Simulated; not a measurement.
# The crystal structure of BiSb

BiSb (space group I4mm, No. 107), a = 4.518 Å and c = 6.658 Å. The picture shows the structure after relaxing cell and atoms with PBE.

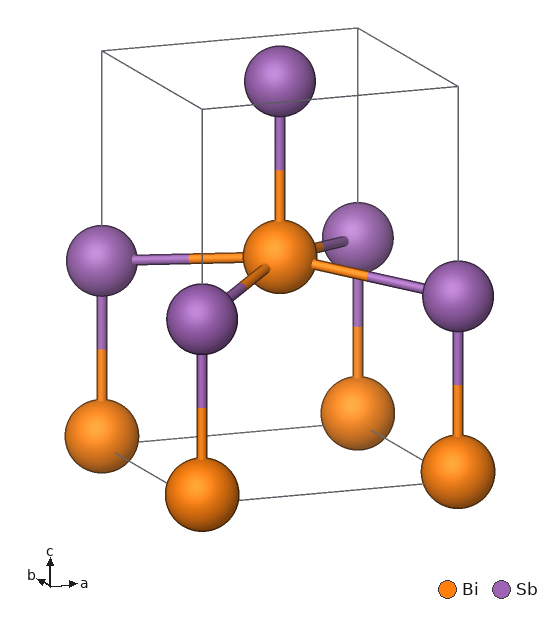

The picture shows more atoms than one cell owns: a corner is shared by eight cells, an edge by four and a face by two. That gives:

| element | place | drawn | share of each | atoms |
| --- | --- | --- | --- | --- |
| Bi | on an edge | 4 | 1/4 | 1 |
| Bi | inside | 1 | 1 | 1 |
| Sb | on an edge | 4 | 1/4 | 1 |
| Sb | inside | 1 | 1 | 1 |

So the cell holds 2 Bi and 2 Sb, which is two formula units of BiSb.

Its volume is 135.89 Å³ and the atoms in it weigh 661.48 u, so the density is 661.48 × 1.6605 / 135.89 = 8.08 g/cm³.

The structure was constructed for the calculation and doesn't come from an experiment.

Cost of the run (cell relaxation, PBE, BiSb, 2 atoms, k-mesh 12×12×12, cutoff 420 eV): 33 s of wall time on 4 threads of Arm Neoverse V2, shared host.
